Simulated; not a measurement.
Geometry relaxation of C5H10O2

- system: C5H10O2, SMILES CC1(CO)COC1
- method: RKS B3LYP-D4/def2-TZVP

Figures and captions count atoms from 1; the log counts them from 0 in places.

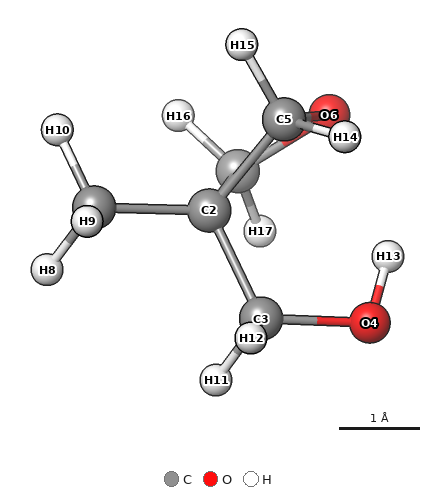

*The structure as given in the input (ball-and-stick view, seen at a tilt; atoms are numbered from 1 in the order of the input).*

Results in brief

| quantity | value |
| --- | --- |
| outcome | converged |
| total energy | −9445.4096 eV |
| mean-field energy | −9444.8044 eV |
| SCF solution under orbital rotations | stable |
| largest force (length of the vector) at the end | 0.002 eV/Å |
| hardware | 4 threads of Intel Xeon (Granite Rapids), 64 GiB of memory available, shared host |
| wall time | 31 s (CPU time 1.9 min) |
| peak memory | 1 GiB |

Input file
```yaml
crystal:
  periodic: [false, false, false]
  atoms:
    - { symbol: C, position_ang: [-1.3127761, -0.97196156, -1.321698] }
    - { symbol: C, position_ang: [-0.3159339, -0.28002805, -0.40763194] }
    - { symbol: C, position_ang: [1.07954761, -0.91969745, -0.48002001] }
    - { symbol: O, position_ang: [2.01645739, -0.35285293, 0.41139448] }
    - { symbol: C, position_ang: [-0.71367838, -0.01121045, 1.06565153] }
    - { symbol: O, position_ang: [-0.15063097, 1.32787106, 0.99049628] }
    - { symbol: C, position_ang: [-0.2050148, 1.26456928, -0.46043794] }
    - { symbol: H, position_ang: [-0.96941726, -0.95193193, -2.37687092] }
    - { symbol: H, position_ang: [-1.44337799, -2.03593608, -1.03493721] }
    - { symbol: H, position_ang: [-2.30708342, -0.48295899, -1.27884986] }
    - { symbol: H, position_ang: [1.44317942, -0.83779378, -1.53591892] }
    - { symbol: H, position_ang: [0.98118673, -2.01142368, -0.26333007] }
    - { symbol: H, position_ang: [1.60019566, 0.43956386, 0.81764039] }
    - { symbol: H, position_ang: [-0.23064344, -0.62464718, 1.85605711] }
    - { symbol: H, position_ang: [-1.815807, 0.01744453, 1.23325294] }
    - { symbol: H, position_ang: [-1.11725905, 1.76710335, -0.85971573] }
    - { symbol: H, position_ang: [0.6969955, 1.70880999, -0.93539211] }
basis:
  gaussian: { orbitals: def2-TZVP }
hamiltonian:
  xc: { name: B3LYP }
  dispersion: d4
relax:
  f_tol: 0.004
  max_steps: 150
```

Launch command:
```bash
dft run input.yaml --threads 4 --pin off --max-ram 10240MiB --backend cpu --events-out ev --progress --plain --runs-dir out
```

The program's output
```
The last accepted step is kept in [file] (removed where the run ends without a failure and the disk answers)
Engine: dft, x86_64-unknown-linux-gnu
Functional definition: B3LYP
  parameter a0 = 0.2
  parameter ax = 0.72
  parameter ac = 0.81
  exchange = (1 - a0 - ax)*slater_x + ax*b88_x + a0*exact_x
  correlation = (1 - ac)*vwn_rpa_c + ac*lyp_c
1642 factors; their error is unknown
mean field evaluation 1: about -9432.4202 eV, gradient 7.6e1 eV
mean field evaluation 2: about -9422.5395 eV, gradient 1.0e2 eV
mean field evaluation 4: about -9444.6994 eV, gradient 5.9e0 eV
mean field evaluation 8: about -9444.7657 eV, gradient 1.8e-1 eV
mean field evaluation 16: about -9444.7252 eV, gradient 1.4e-2 eV
mean field -9444.72522046 eV, -347.0872499871 hartree, gradient 2.4e-5 eV, S^2 0.000000; 0 other end points of the search recorded, 0 dependent functions left out
the calculation of the forces begins
reference -9444.72552158 eV, -347.0872610530 hartree; 28, 28 occupied and 249, 249 virtual orbitals, 1642 factors
relax step   1: F+E_penalty+E_count = -9445.33046691 eV  Δ(F+E_penalty+E_count) = +0.000e0 eV  max|allowed force component| = 6.393e-1 eV/Å  Δτ_max = 0.0000 Å  (32 SCF iters, accepted)
these checks for a lower state are left out or cut short: starts, cluster_reference, orbital_swaps, neighbouring_geometries, increment
1642 factors; their error is unknown
mean field -9444.79020594 eV, -347.0896381595 hartree, gradient 2.2e-5 eV, S^2 0.000000; 0 other end points of the search recorded, 0 dependent functions left out
the calculation of the forces begins
reference -9444.79050498 eV, -347.0896491490 hartree; 28, 28 occupied and 249, 249 virtual orbitals, 1642 factors
relax step   2: F+E_penalty+E_count = -9445.39599667 eV  Δ(F+E_penalty+E_count) = -6.553e-2 eV  max|allowed force component| = 3.130e-1 eV/Å  Δτ_max = 0.0433 Å  (32 SCF iters, accepted)
these checks for a lower state are left out or cut short: starts, cluster_reference, orbital_swaps, neighbouring_geometries, increment
1642 factors; their error is unknown
mean field evaluation 32: about -9444.8014 eV, gradient 6.7e-4 eV
mean field -9444.80142000 eV, -347.0900502688 hartree, gradient 2.2e-5 eV, S^2 0.000000; 0 other end points of the search recorded, 0 dependent functions left out
the calculation of the forces begins
reference -9444.80171778 eV, -347.0900612120 hartree; 28, 28 occupied and 249, 249 virtual orbitals, 1642 factors
relax step   3: F+E_penalty+E_count = -9445.40740196 eV  Δ(F+E_penalty+E_count) = -1.141e-2 eV  max|allowed force component| = 1.221e-1 eV/Å  Δτ_max = 0.0314 Å  (32 SCF iters, accepted)
these checks for a lower state are left out or cut short: starts, cluster_reference, orbital_swaps, neighbouring_geometries, increment
1642 factors; their error is unknown
mean field -9444.80303679 eV, -347.0901096846 hartree, gradient 2.2e-5 eV, S^2 0.000000; 0 other end points of the search recorded, 0 dependent functions left out
the calculation of the forces begins
reference -9444.80333458 eV, -347.0901206282 hartree; 28, 28 occupied and 249, 249 virtual orbitals, 1642 factors
relax step   4: F+E_penalty+E_count = -9445.40858219 eV  Δ(F+E_penalty+E_count) = -1.180e-3 eV  max|allowed force component| = 4.367e-2 eV/Å  Δτ_max = 0.0142 Å  (32 SCF iters, accepted)
these checks for a lower state are left out or cut short: starts, cluster_reference, orbital_swaps, neighbouring_geometries, increment
1642 factors; their error is unknown
mean field -9444.80399738 eV, -347.0901449857 hartree, gradient 2.2e-5 eV, S^2 0.000000; 0 other end points of the search recorded, 0 dependent functions left out
the calculation of the forces begins
reference -9444.80429508 eV, -347.0901559260 hartree; 28, 28 occupied and 249, 249 virtual orbitals, 1642 factors
relax step   5: F+E_penalty+E_count = -9445.40918928 eV  Δ(F+E_penalty+E_count) = -6.071e-4 eV  max|allowed force component| = 2.036e-2 eV/Å  Δτ_max = 0.0192 Å  (32 SCF iters, accepted)
these checks for a lower state are left out or cut short: starts, cluster_reference, orbital_swaps, neighbouring_geometries, increment
1642 factors; their error is unknown
mean field -9444.80406507 eV, -347.0901474731 hartree, gradient 2.2e-5 eV, S^2 0.000000; 0 other end points of the search recorded, 0 dependent functions left out
the calculation of the forces begins
reference -9444.80436274 eV, -347.0901584124 hartree; 28, 28 occupied and 249, 249 virtual orbitals, 1642 factors
relax step   6: F+E_penalty+E_count = -9445.40927534 eV  Δ(F+E_penalty+E_count) = -8.606e-5 eV  max|allowed force component| = 9.087e-3 eV/Å  Δτ_max = 0.0061 Å  (34 SCF iters, accepted)
these checks for a lower state are left out or cut short: starts, cluster_reference, orbital_swaps, neighbouring_geometries, increment
1642 factors; their error is unknown
mean field -9444.80409286 eV, -347.0901484946 hartree, gradient 2.2e-5 eV, S^2 0.000000; 0 other end points of the search recorded, 0 dependent functions left out
the calculation of the forces begins
reference -9444.80439055 eV, -347.0901594343 hartree; 28, 28 occupied and 249, 249 virtual orbitals, 1642 factors
relax step   7: F+E_penalty+E_count = -9445.40928413 eV  Δ(F+E_penalty+E_count) = -8.794e-6 eV  max|allowed force component| = 1.609e-3 eV/Å  Δτ_max = 0.0019 Å  (33 SCF iters, accepted)
1642 factors; their error is unknown
mean field evaluation 64: about -9444.8403 eV, gradient 7.9e-1 eV
```

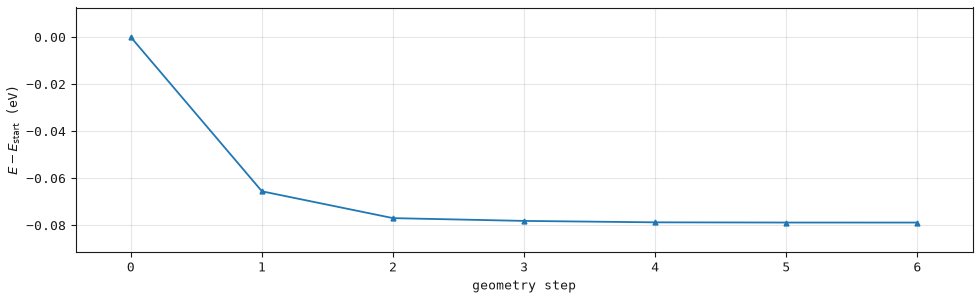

*Progress of the relaxation, step by step (the first geometry is step 0 here and step 1 in the log).*

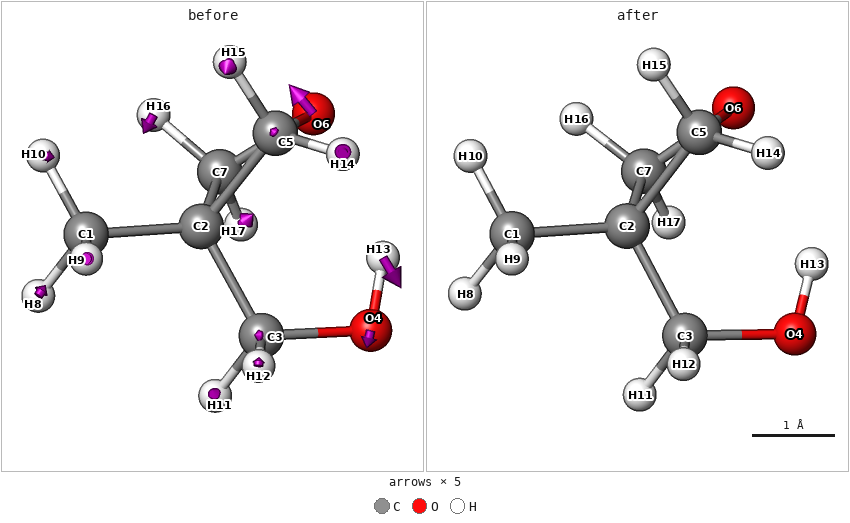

*Before (left) and after (right) the relaxation, at one scale (ball-and-stick view, seen at a tilt). The pink arrows give the displacements, magnified 5 times.*

The largest move after the best rigid fit is that of O6, 0.096 Å. Largest moves by element: O 0.096 Å, H 0.089 Å, C 0.020 Å. Among the contacts that change: C3–H11 1.120 → 1.098 Å, C5–H15 1.115 → 1.094 Å, C1–H10 1.109 → 1.091 Å, O4–H13 0.983 → 0.967 Å. After 6 geometry steps the energy has fallen by 0.079 eV. Largest force component: 0.64 eV/Å at the start, 0.0016 eV/Å at the end. (Atoms are counted from 1 in the order of the input.)

```
mean field -9444.80409286 eV, -347.0901484946 hartree, gradient 2.2e-5 eV, S^2 0.000000; 1 other end points of the search recorded, 0 dependent functions left out
the calculation of the forces begins
reference -9444.80439055 eV, -347.0901594343 hartree; 28, 28 occupied and 249, 249 virtual orbitals, 1642 factors
Total energy: -9445.40958181 eV, -347.1123998031 hartree
Atom 0 at    -1.306240    -0.961165    -1.313016 Å, force    -0.000537    -0.000038     0.000528 eV/Å
Atom 1 at    -0.311484    -0.272820    -0.399041 Å, force    -0.000484    -0.000350     0.001247 eV/Å
Atom 2 at     1.064245    -0.928417    -0.489754 Å, force     0.001089    -0.000108    -0.001147 eV/Å
Atom 3 at     2.042530    -0.375703     0.380196 Å, force    -0.001609     0.000345    -0.000209 eV/Å
Atom 4 at    -0.731565    -0.013655     1.064026 Å, force    -0.001582     0.000318     0.000429 eV/Å
Atom 5 at    -0.243237     1.351810     0.982345 Å, force     0.001093     0.000555     0.001196 eV/Å
Atom 6 at    -0.217564     1.266907    -0.466401 Å, force     0.001112    -0.000548    -0.000130 eV/Å
Atom 7 at    -0.973452    -0.927675    -2.353242 Å, force     0.000112     0.000346     0.000368 eV/Å
Atom 8 at    -1.430141    -2.011498    -1.038966 Å, force     0.000235     0.000344    -0.000158 eV/Å
Atom 9 at    -2.285195    -0.481987    -1.258452 Å, force    -0.000082    -0.000386    -0.000328 eV/Å
Atom 10 at     1.422823    -0.851144    -1.524222 Å, force     0.000513     0.000457     0.000460 eV/Å
Atom 11 at     0.968651    -1.994448    -0.253858 Å, force    -0.000539     0.000710     0.000039 eV/Å
Atom 12 at     1.684902     0.411429     0.812580 Å, force     0.000866     0.000238    -0.000706 eV/Å
Atom 13 at    -0.227081    -0.582433     1.846726 Å, force    -0.000218    -0.000205    -0.000623 eV/Å
Atom 14 at    -1.813906    -0.036119     1.224983 Å, force     0.000033    -0.000423    -0.000324 eV/Å
Atom 15 at    -1.097221     1.747001    -0.906686 Å, force    -0.000127    -0.000829    -0.000457 eV/Å
Atom 16 at     0.689876     1.704834    -0.887526 Å, force     0.000126    -0.000424    -0.000187 eV/Å
Dipole moment:    -0.458249    -0.146936    -0.316291 e Å
```

Trajectory as extended XYZ (Å, eV, eV/Å), 6 of the 7 frames kept, from step=1 to step=7
```
17
Properties=species:S:1:pos:R:3:forces:R:3 step=1 energy=-9445.33047
C    -1.3128   -0.9720   -1.3217   -0.2317  -0.1895  -0.2322
C    -0.3159   -0.2800   -0.4076    0.0872   0.1315   0.1432
C     1.0795   -0.9197   -0.4800   -0.2509  -0.6203  -0.6393
O     2.0165   -0.3529    0.4114   -0.2342   0.4732   0.1898
C    -0.7137   -0.0112    1.0657   -0.3350  -0.4274   0.4234
O    -0.1506    1.3279    0.9905   -0.1986  -0.0588  -0.1158
C    -0.2050    1.2646   -0.4604   -0.0011   0.3972  -0.5671
H    -0.9694   -0.9519   -2.3769   -0.1661  -0.0021   0.5163
H    -1.4434   -2.0359   -1.0349    0.0594   0.5213  -0.1383
H    -2.3071   -0.4830   -1.2789    0.5044  -0.2376  -0.0102
H     1.4432   -0.8378   -1.5359   -0.1159   0.0053   0.6103
H     0.9812   -2.0114   -0.2633    0.1076   0.6036  -0.0466
H     1.6002    0.4396    0.8176    0.4182  -0.4807  -0.1665
H    -0.2306   -0.6246    1.8561   -0.2684   0.3621  -0.4422
H    -1.8158    0.0174    1.2333    0.6215   0.0383  -0.0856
H    -1.1173    1.7671   -0.8597    0.4983  -0.2674   0.2752
H     0.6970    1.7088   -0.9354   -0.4945  -0.2488   0.2854
17
Properties=species:S:1:pos:R:3:forces:R:3 step=2 energy=-9445.39600
C    -1.3062   -0.9696   -1.3165   -0.1010  -0.0787  -0.1006
C    -0.3158   -0.2771   -0.4034    0.0816   0.0341   0.0461
C     1.0729   -0.9219   -0.4858   -0.1738  -0.2872  -0.3130
O     2.0298   -0.3660    0.3943   -0.0845   0.2807   0.1579
C    -0.7249   -0.0127    1.0638   -0.0829  -0.1093   0.1167
O    -0.1756    1.3308    0.9851   -0.0787   0.0442   0.0146
C    -0.2126    1.2641   -0.4652   -0.0008   0.1191  -0.1547
H    -0.9662   -0.9468   -2.3598   -0.0472   0.0016   0.1525
H    -1.4346   -2.0222   -1.0342    0.0201   0.1536  -0.0378
H    -2.2897   -0.4870   -1.2731    0.1470  -0.0679  -0.0012
H     1.4335   -0.8383   -1.5277   -0.0487   0.0158   0.2190
H     0.9797   -1.9992   -0.2661    0.0243   0.2138  -0.0017
H     1.6385    0.4194    0.8181    0.2085  -0.2208  -0.0767
H    -0.2472   -0.6091    1.8507   -0.0667   0.1066  -0.1452
H    -1.8134    0.0156    1.2257    0.1940  -0.0070  -0.0457
H    -1.1134    1.7578   -0.8617    0.1543  -0.1033   0.0747
H     0.6809    1.7072   -0.9244   -0.1456  -0.0952   0.0952
17
Properties=species:S:1:pos:R:3:forces:R:3 step=3 energy=-9445.40740
C    -1.3045   -0.9666   -1.3150   -0.0213   0.0129   0.0003
C    -0.3157   -0.2734   -0.4014    0.1221  -0.0018   0.0515
C     1.0654   -0.9244   -0.4883   -0.0863  -0.0270  -0.0685
O     2.0361   -0.3720    0.3855    0.0219   0.0139   0.0194
C    -0.7269   -0.0126    1.0630   -0.0423   0.0211  -0.0158
O    -0.2049    1.3421    0.9858   -0.0186  -0.0191  -0.0168
C    -0.2151    1.2653   -0.4648   -0.0433   0.0008   0.0050
H    -0.9665   -0.9407   -2.3531    0.0091   0.0044  -0.0197
H    -1.4300   -2.0145   -1.0353    0.0002  -0.0203   0.0090
H    -2.2834   -0.4879   -1.2697   -0.0222   0.0105   0.0019
H     1.4229   -0.8417   -1.5223    0.0222   0.0025  -0.0168
H     0.9698   -1.9917   -0.2605    0.0074  -0.0181   0.0180
H     1.6674    0.4118    0.8155    0.0279   0.0139   0.0221
H    -0.2419   -0.5968    1.8452    0.0253  -0.0097   0.0137
H    -1.8096   -0.0045    1.2188   -0.0227  -0.0066   0.0170
H    -1.1068    1.7479   -0.8757   -0.0106   0.0175  -0.0178
H     0.6797    1.7047   -0.9080    0.0313   0.0051  -0.0024
17
Properties=species:S:1:pos:R:3:forces:R:3 step=5 energy=-9445.40919
C    -1.3057   -0.9621   -1.3133    0.0004   0.0052   0.0045
C    -0.3117   -0.2724   -0.3990    0.0055  -0.0146  -0.0094
C     1.0639   -0.9281   -0.4904    0.0163   0.0129   0.0170
O     2.0431   -0.3762    0.3798   -0.0028  -0.0083  -0.0073
C    -0.7312   -0.0135    1.0637   -0.0108   0.0204   0.0064
O    -0.2371    1.3507    0.9837   -0.0003  -0.0167  -0.0155
C    -0.2177    1.2669   -0.4661   -0.0093   0.0111   0.0164
H    -0.9712   -0.9310   -2.3530   -0.0007   0.0006   0.0014
H    -1.4302   -2.0118   -1.0371    0.0002   0.0014  -0.0009
H    -2.2847   -0.4826   -1.2614    0.0008  -0.0001   0.0007
H     1.4228   -0.8495   -1.5246   -0.0020  -0.0038  -0.0012
H     0.9685   -1.9941   -0.2546   -0.0018  -0.0009  -0.0048
H     1.6864    0.4103    0.8140   -0.0081   0.0022  -0.0034
H    -0.2311   -0.5849    1.8474    0.0002   0.0001  -0.0041
H    -1.8143   -0.0296    1.2218    0.0055  -0.0075   0.0057
H    -1.1011    1.7461   -0.9002    0.0089   0.0016  -0.0055
H     0.6871    1.7065   -0.8911   -0.0020  -0.0034   0.0002
17
Properties=species:S:1:pos:R:3:forces:R:3 step=6 energy=-9445.40927
C    -1.3063   -0.9611   -1.3129    0.0032  -0.0002   0.0006
C    -0.3113   -0.2729   -0.3989   -0.0086  -0.0020  -0.0064
C     1.0643   -0.9283   -0.4900    0.0090   0.0037   0.0091
O     2.0429   -0.3751    0.3795   -0.0015  -0.0018  -0.0006
C    -0.7318   -0.0139    1.0639    0.0013   0.0037   0.0020
O    -0.2419    1.3513    0.9829   -0.0020  -0.0029  -0.0043
C    -0.2174    1.2667   -0.4661   -0.0015   0.0026   0.0045
H    -0.9729   -0.9284   -2.3530   -0.0013  -0.0003   0.0008
H    -1.4307   -2.0112   -1.0382   -0.0004   0.0008  -0.0013
H    -2.2851   -0.4814   -1.2591    0.0018  -0.0008   0.0004
H     1.4230   -0.8511   -1.5244   -0.0027  -0.0008  -0.0015
H     0.9690   -1.9942   -0.2534   -0.0007  -0.0007  -0.0019
H     1.6857    0.4121    0.8121   -0.0022  -0.0019  -0.0022
H    -0.2286   -0.5835    1.8468   -0.0001   0.0010  -0.0005
H    -1.8145   -0.0351    1.2238    0.0032  -0.0006   0.0007
H    -1.0979    1.7464   -0.9054    0.0033   0.0003   0.0003
H     0.6896    1.7049   -0.8880   -0.0009  -0.0001   0.0004
17
Properties=species:S:1:pos:R:3:forces:R:3 step=7 energy=-9445.40928
C    -1.3062   -0.9612   -1.3130   -0.0005   0.0000   0.0005
C    -0.3115   -0.2728   -0.3990   -0.0005  -0.0003   0.0012
C     1.0642   -0.9284   -0.4898    0.0011  -0.0001  -0.0011
O     2.0425   -0.3757    0.3802   -0.0016   0.0003  -0.0002
C    -0.7316   -0.0137    1.0640   -0.0016   0.0003   0.0004
O    -0.2432    1.3518    0.9823    0.0011   0.0006   0.0012
C    -0.2176    1.2669   -0.4664    0.0011  -0.0005  -0.0001
H    -0.9735   -0.9277   -2.3532    0.0001   0.0003   0.0004
H    -1.4301   -2.0115   -1.0390    0.0002   0.0003  -0.0002
H    -2.2852   -0.4820   -1.2585   -0.0001  -0.0004  -0.0003
H     1.4228   -0.8511   -1.5242    0.0005   0.0005   0.0005
H     0.9687   -1.9944   -0.2539   -0.0005   0.0007   0.0000
H     1.6849    0.4114    0.8126    0.0009   0.0002  -0.0007
H    -0.2271   -0.5824    1.8467   -0.0002  -0.0002  -0.0006
H    -1.8139   -0.0361    1.2250    0.0000  -0.0004  -0.0003
H    -1.0972    1.7470   -0.9067   -0.0001  -0.0008  -0.0005
H     0.6899    1.7048   -0.8875    0.0001  -0.0004  -0.0002
```
